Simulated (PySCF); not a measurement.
**C$_{2}$H$_{9}$N$_{3}$Si$_{3}$: geometry relaxation (part 1 of 2)**

- system: C$_{2}$H$_{9}$N$_{3}$Si$_{3}$
- method: PBE0-D3(BJ)/def2-SVP geometry optimisation, gas phase (PySCF 2.14.0)

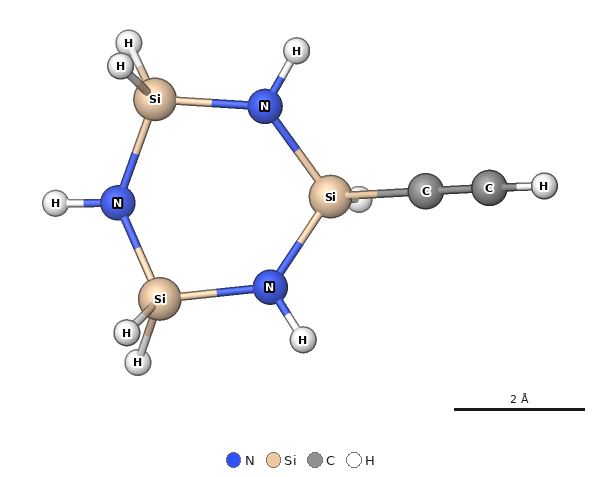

*The starting structure (ball-and-stick view, seen at a tilt).*

**The input**
```
{"job": {"xc": "PBE0", "basis": "def2-SVP", "d3": "d3bj", "grid": 2, "kind": "geom", "shake": 0.01}, "charge": 0, "multiplicity": 1}
N      1.124794     0.836772     0.217500
Si     1.191204     0.136515     1.775002
N     -0.328360    -0.666009     2.029898
Si    -1.326221    -1.403414     0.883904
N     -1.155083    -0.552673    -0.603425
Si    -0.259134     0.912713    -0.854409
C      0.376484     0.893026    -2.599882
C      0.767094     0.917313    -3.742989
H      1.912731     1.387980    -0.055830
H      1.317882     1.157001     2.841415
H      2.333504    -0.785701     1.800587
H     -0.476728    -0.925715     2.999806
H     -1.060206    -2.809426     0.633952
H     -2.742509    -1.258827     1.420240
H     -1.698754    -0.890729    -1.370323
H     -1.081630     2.121423    -0.619734
H      1.095419     0.929552    -4.735622
```

The first line tells a small driver script what to run in PySCF; the rest is the geometry in Å.

Machine: 1 CPU thread, shared host.

Launched with:
```bash
OMP_NUM_THREADS=1 python <driver script> task.json out
```

**Output**
```
step   0  E = -1113.36261442  max force = 0.033027
step   1  E = -1113.36923187  max force = 0.007490
step   2  E = -1113.37039509  max force = 0.003971
step   3  E = -1113.37067036  max force = 0.001062
step   4  E = -1113.37080507  max force = 0.001161
step   5  E = -1113.37106482  max force = 0.002607
step   6  E = -1113.37129472  max force = 0.002576
step   7  E = -1113.37153332  max force = 0.002154
step   8  E = -1113.37174642  max force = 0.001573
step   9  E = -1113.37190488  max force = 0.001732
step  10  E = -1113.37203217  max force = 0.001970
step  11  E = -1113.37211851  max force = 0.001572
step  12  E = -1113.37218287  max force = 0.000724
step  13  E = -1113.37221461  max force = 0.000641
step  14  E = -1113.37223319  max force = 0.000455
step  15  E = -1113.37225122  max force = 0.000515
step  16  E = -1113.37226678  max force = 0.000473
step  17  E = -1113.37227781  max force = 0.000435
optimisation converged
```

**Trajectory as extended XYZ (Å, eV, eV/Å), 18 frames, from step=0 to step=17**
```
17
Properties=species:S:1:pos:R:3:forces:R:3 step=0 energy=-30296.13988
N     1.1248    0.8368    0.2175   -1.1014   0.0732  -0.6280
Si    1.1912    0.1365    1.7750   -0.3264  -0.0285   0.1857
N    -0.3284   -0.6660    2.0299    1.0811   0.4526   0.7004
Si   -1.3262   -1.4034    0.8839   -1.6983   0.1925  -0.2380
N    -1.1551   -0.5527   -0.6034    0.5849   0.6813   0.3800
Si   -0.2591    0.9127   -0.8544    0.6014  -0.6344  -0.0255
C     0.3765    0.8930   -2.5999   -0.5276   0.2392   1.1948
C     0.7671    0.9173   -3.7430   -0.1352  -0.0193   0.3324
H     1.9127    1.3880   -0.0558    0.6374   0.3957  -0.2918
H     1.3179    1.1570    2.8414    0.1942   0.1046   0.3246
H     2.3335   -0.7857    1.8006    0.5184  -0.2860   0.2377
H    -0.4767   -0.9257    2.9998   -0.2094   0.0499   0.0442
H    -1.0602   -2.8094    0.6340    0.1126  -0.9098  -0.0773
H    -2.7425   -1.2588    1.4202    0.2461  -0.2829  -0.0990
H    -1.6987   -0.8907   -1.3703   -0.3684  -0.2516  -0.6685
H    -1.0816    2.1214   -0.6197   -0.0515   0.2184  -0.1396
H     1.0954    0.9295   -4.7356    0.4420   0.0051  -1.2322
17
Properties=species:S:1:pos:R:3:forces:R:3 step=1 energy=-30296.31995
N     1.1169    0.8527    0.2487    0.2454   0.0069  -0.0528
Si    1.2541    0.0743    1.7919    0.0526  -0.0232   0.1245
N    -0.2533   -0.7559    2.0318   -0.0511   0.0467   0.3852
Si   -1.3687   -1.4728    0.9196    0.3529  -0.1897  -0.2593
N    -1.1753   -0.5616   -0.5445   -0.1641  -0.1097  -0.1953
Si   -0.2515    0.8803   -0.8104   -0.2991   0.3818   0.0258
C     0.2886    0.9847   -2.5695    0.1414  -0.3162   0.1283
C     0.6727    1.0110   -3.7238    0.0112   0.0813  -0.1919
H     1.9363    1.3625   -0.0746   -0.0569  -0.0295  -0.0256
H     1.4620    1.0392    2.9259   -0.1230  -0.0308  -0.0464
H     2.4579   -0.8232    1.8511   -0.0515   0.0138  -0.1509
H    -0.5013   -0.8962    3.0083    0.0193   0.0703   0.0029
H    -1.0844   -2.9226    0.6547   -0.0129   0.0204  -0.0839
H    -2.7414   -1.4555    1.4948   -0.1336   0.1502   0.1220
H    -1.6770   -0.9124   -1.3580    0.0718   0.0463   0.0074
H    -1.0700    2.1256   -0.6384    0.0265  -0.1144   0.1083
H     1.0028    1.0501   -4.7498   -0.0289  -0.0041   0.1015
17
Properties=species:S:1:pos:R:3:forces:R:3 step=2 energy=-30296.35160
N     1.1094    0.8581    0.2475    0.0623  -0.0031   0.0000
Si    1.2497    0.0727    1.7874    0.0930   0.0192   0.1086
N    -0.2539   -0.7557    2.0527    0.0031   0.0036   0.0066
Si   -1.3455   -1.4718    0.9086   -0.0655  -0.1431  -0.0176
N    -1.1803   -0.5565   -0.5568   -0.0502  -0.0488   0.0143
Si   -0.2684    0.8947   -0.8008   -0.1029   0.2042  -0.0361
C     0.2928    0.9677   -2.5542    0.0944  -0.1410   0.0018
C     0.6822    0.9896   -3.7077   -0.0459   0.0680   0.0031
H     1.9257    1.3655   -0.0839   -0.0040  -0.0285  -0.0204
H     1.4517    1.0317    2.9219   -0.0445  -0.0084   0.0118
H     2.4515   -0.8242    1.8029   -0.0065  -0.0017  -0.0701
H    -0.5019   -0.8901    3.0297   -0.0275   0.0612  -0.0465
H    -1.0705   -2.9187    0.6212    0.0135   0.0300  -0.0360
H    -2.7240   -1.4320    1.4973    0.0265   0.0410   0.0286
H    -1.6766   -0.9027   -1.3740    0.0463  -0.0077   0.0104
H    -1.0904    2.1273   -0.6047   -0.0010  -0.0312   0.0400
H     1.0167    1.0246   -4.7296    0.0090  -0.0137   0.0014
17
Properties=species:S:1:pos:R:3:forces:R:3 step=3 energy=-30296.35909
N     1.1070    0.8652    0.2488   -0.0138   0.0384   0.0155
Si    1.2533    0.0752    1.7865    0.0184  -0.0065  -0.0025
N    -0.2512   -0.7551    2.0459    0.0361  -0.0367  -0.0357
Si   -1.3432   -1.4774    0.9035   -0.0546  -0.0105   0.0206
N    -1.1848   -0.5529   -0.5556   -0.0351   0.0134   0.0281
Si   -0.2787    0.9059   -0.7931    0.0100   0.0105   0.0083
C     0.2967    0.9559   -2.5432    0.0309  -0.0358  -0.0068
C     0.6872    0.9769   -3.6963   -0.0400   0.0498   0.0223
H     1.9229    1.3669   -0.0904    0.0157  -0.0255  -0.0306
H     1.4435    1.0239    2.9305   -0.0069  -0.0142   0.0203
H     2.4555   -0.8196    1.7714    0.0106   0.0047  -0.0079
H    -0.5059   -0.8781    3.0213   -0.0470   0.0517   0.0109
H    -1.0681   -2.9192    0.5982    0.0033   0.0083  -0.0086
H    -2.7151   -1.4256    1.5091    0.0353  -0.0142   0.0092
H    -1.6724   -0.8998   -1.3766    0.0301  -0.0231  -0.0284
H    -1.1038    2.1316   -0.5856   -0.0076   0.0048  -0.0004
H     1.0256    1.0064   -4.7166    0.0146  -0.0151  -0.0143
17
Properties=species:S:1:pos:R:3:forces:R:3 step=4 energy=-30296.36276
N     1.1091    0.8666    0.2478   -0.0345   0.0526   0.0340
Si    1.2559    0.0747    1.7852   -0.0145  -0.0100  -0.0340
N    -0.2523   -0.7508    2.0423    0.0417  -0.0557  -0.0233
Si   -1.3435   -1.4803    0.9030   -0.0136   0.0361   0.0176
N    -1.1861   -0.5554   -0.5561   -0.0384   0.0350   0.0233
Si   -0.2821    0.9075   -0.7884    0.0400  -0.0597   0.0109
C     0.2981    0.9516   -2.5372   -0.0055   0.0122  -0.0023
C     0.6849    0.9804   -3.6911   -0.0174   0.0269   0.0015
H     1.9271    1.3580   -0.1015    0.0137  -0.0328  -0.0265
H     1.4394    1.0153    2.9368    0.0134  -0.0111   0.0139
H     2.4577   -0.8202    1.7589    0.0093   0.0071   0.0124
H    -0.5200   -0.8529    3.0168   -0.0381   0.0534   0.0041
H    -1.0655   -2.9196    0.5932   -0.0016  -0.0057  -0.0017
H    -2.7089   -1.4264    1.5196    0.0087  -0.0271   0.0039
H    -1.6598   -0.9080   -1.3828    0.0343  -0.0223  -0.0227
H    -1.1103    2.1299   -0.5774   -0.0048   0.0103  -0.0064
H     1.0245    1.0098   -4.7113    0.0074  -0.0092  -0.0048
17
Properties=species:S:1:pos:R:3:forces:R:3 step=5 energy=-30296.36983
N     1.1180    0.8622    0.2449   -0.0477   0.0692   0.0533
Si    1.2610    0.0714    1.7842   -0.0563  -0.0018  -0.0610
N    -0.2591   -0.7343    2.0379    0.0330  -0.0789   0.0004
Si   -1.3438   -1.4860    0.9053    0.0469   0.0817   0.0079
N    -1.1841   -0.5691   -0.5585   -0.0424   0.0594   0.0043
Si   -0.2841    0.9012   -0.7789    0.0663  -0.1341  -0.0029
C     0.2978    0.9482   -2.5273   -0.0629   0.0840   0.0037
C     0.6703    1.0054   -3.6848    0.0273  -0.0291  -0.0202
H     1.9438    1.3184   -0.1328    0.0138  -0.0409  -0.0138
H     1.4376    0.9984    2.9477    0.0390  -0.0007  -0.0033
H     2.4584   -0.8286    1.7459    0.0009   0.0021   0.0345
H    -0.5663   -0.7685    3.0055   -0.0141   0.0446  -0.0037
H    -1.0563   -2.9228    0.5965   -0.0057  -0.0194   0.0107
H    -2.6999   -1.4332    1.5383   -0.0250  -0.0328  -0.0105
H    -1.6138   -0.9423   -1.4003    0.0347  -0.0232  -0.0059
H    -1.1190    2.1170   -0.5599    0.0010   0.0111  -0.0006
H     1.0079    1.0429   -4.7058   -0.0087   0.0087   0.0071
17
Properties=species:S:1:pos:R:3:forces:R:3 step=6 energy=-30296.37608
N     1.1324    0.8501    0.2407   -0.0387   0.0651   0.0420
Si    1.2636    0.0674    1.7852   -0.0552   0.0147  -0.0490
N    -0.2716   -0.7106    2.0378    0.0127  -0.0679   0.0132
Si   -1.3421   -1.4909    0.9103    0.0633   0.0743  -0.0009
N    -1.1758   -0.5911   -0.5633   -0.0330   0.0623  -0.0204
Si   -0.2801    0.8855   -0.7707    0.0608  -0.1324  -0.0210
C     0.2926    0.9515   -2.5217   -0.0904   0.1174   0.0081
C     0.6454    1.0445   -3.6830    0.0594  -0.0749  -0.0259
H     1.9684    1.2586   -0.1680    0.0125  -0.0404   0.0014
H     1.4438    0.9898    2.9518    0.0422   0.0087  -0.0170
H     2.4500   -0.8467    1.7506   -0.0092  -0.0078   0.0356
H    -0.6239   -0.6601    2.9891    0.0088   0.0211  -0.0031
H    -1.0404   -2.9276    0.6168   -0.0006  -0.0195   0.0186
H    -2.6962   -1.4427    1.5456   -0.0414  -0.0227  -0.0193
H    -1.5505   -0.9918   -1.4187    0.0259  -0.0238   0.0095
H    -1.1211    2.0944   -0.5382    0.0036   0.0019   0.0166
H     0.9740    1.1002   -4.7063   -0.0206   0.0239   0.0117
17
Properties=species:S:1:pos:R:3:forces:R:3 step=7 energy=-30296.38258
N     1.1526    0.8303    0.2340   -0.0120   0.0404   0.0024
Si    1.2629    0.0644    1.7880   -0.0171   0.0269  -0.0090
N    -0.2902   -0.6781    2.0411   -0.0137  -0.0210   0.0166
Si   -1.3381   -1.4937    0.9171    0.0358   0.0248  -0.0076
N    -1.1602   -0.6214   -0.5715   -0.0115   0.0421  -0.0426
Si   -0.2700    0.8612   -0.7647    0.0286  -0.0702  -0.0297
C     0.2810    0.9628   -2.5207   -0.0816   0.1108   0.0058
C     0.6111    1.0937   -3.6851    0.0688  -0.0966  -0.0142
H     2.0002    1.1800   -0.2042    0.0105  -0.0301   0.0132
H     1.4589    0.9943    2.9459    0.0226   0.0128  -0.0224
H     2.4285   -0.8761    1.7745   -0.0163  -0.0147   0.0169
H    -0.6871   -0.5353    2.9649    0.0218  -0.0101   0.0067
H    -1.0150   -2.9325    0.6573    0.0085  -0.0086   0.0181
H    -2.6998   -1.4528    1.5363   -0.0335  -0.0019  -0.0199
H    -1.4725   -1.0555   -1.4356    0.0112  -0.0213   0.0191
H    -1.1168    2.0611   -0.5079    0.0022  -0.0131   0.0362
H     0.9228    1.1780   -4.7117   -0.0244   0.0298   0.0105
17
Properties=species:S:1:pos:R:3:forces:R:3 step=8 energy=-30296.38838
N     1.1736    0.8084    0.2246    0.0157   0.0062  -0.0390
Si    1.2592    0.0647    1.7903    0.0309   0.0234   0.0341
N    -0.3101   -0.6434    2.0451   -0.0312   0.0437   0.0059
Si   -1.3327   -1.4933    0.9229   -0.0137  -0.0351  -0.0095
N    -1.1407   -0.6519   -0.5821    0.0110   0.0073  -0.0446
Si   -0.2580    0.8364   -0.7622   -0.0095   0.0104  -0.0181
C     0.2649    0.9802   -2.5228   -0.0450   0.0726  -0.0012
C     0.5781    1.1365   -3.6888    0.0504  -0.0809   0.0042
H     2.0312    1.1055   -0.2322    0.0066  -0.0178   0.0142
H     1.4783    1.0120    2.9295   -0.0083   0.0089  -0.0133
H     2.3977   -0.9081    1.8081   -0.0123  -0.0121  -0.0096
H    -0.7368   -0.4320    2.9419    0.0191  -0.0306   0.0137
H    -0.9848   -2.9341    0.7079    0.0128   0.0044   0.0063
H    -2.7089   -1.4592    1.5110   -0.0089   0.0166  -0.0074
H    -1.4024   -1.1162   -1.4470    0.0016  -0.0156   0.0172
H    -1.1100    2.0242   -0.4701   -0.0023  -0.0231   0.0429
H     0.8698    1.2508   -4.7182   -0.0167   0.0218   0.0041
17
Properties=species:S:1:pos:R:3:forces:R:3 step=9 energy=-30296.39269
N     1.1945    0.7875    0.2122    0.0249  -0.0184  -0.0525
Si    1.2557    0.0686    1.7902    0.0539   0.0107   0.0528
N    -0.3296   -0.6063    2.0448   -0.0322   0.0891  -0.0193
Si   -1.3271   -1.4915    0.9262   -0.0508  -0.0649  -0.0054
N    -1.1204   -0.6815   -0.5945    0.0229  -0.0198  -0.0251
Si   -0.2485    0.8147   -0.7594   -0.0252   0.0520   0.0034
C     0.2466    0.9998   -2.5228   -0.0132   0.0372  -0.0058
C     0.5496    1.1697   -3.6895    0.0222  -0.0456   0.0136
H     2.0596    1.0390   -0.2570    0.0017  -0.0096   0.0046
H     1.4941    1.0338    2.9095   -0.0263   0.0033   0.0011
H     2.3654   -0.9359    1.8369   -0.0016  -0.0035  -0.0218
H    -0.7756   -0.3470    2.9191    0.0104  -0.0391   0.0166
H    -0.9540   -2.9324    0.7577    0.0088   0.0094  -0.0047
H    -2.7170   -1.4605    1.4829    0.0126   0.0212   0.0061
H    -1.3411   -1.1718   -1.4562    0.0011  -0.0078   0.0073
H    -1.1074    1.9848   -0.4219   -0.0056  -0.0216   0.0332
H     0.8235    1.3093   -4.7204   -0.0037   0.0074  -0.0042
```

Run time: the PBE0-D3(BJ)/def2-SVP geometry optimisation behind this (17 atoms in its input) took 4.4 min on one thread of Intel Xeon 6975P-C, with a peak memory of 0.86 GiB. The machine was shared with other jobs.
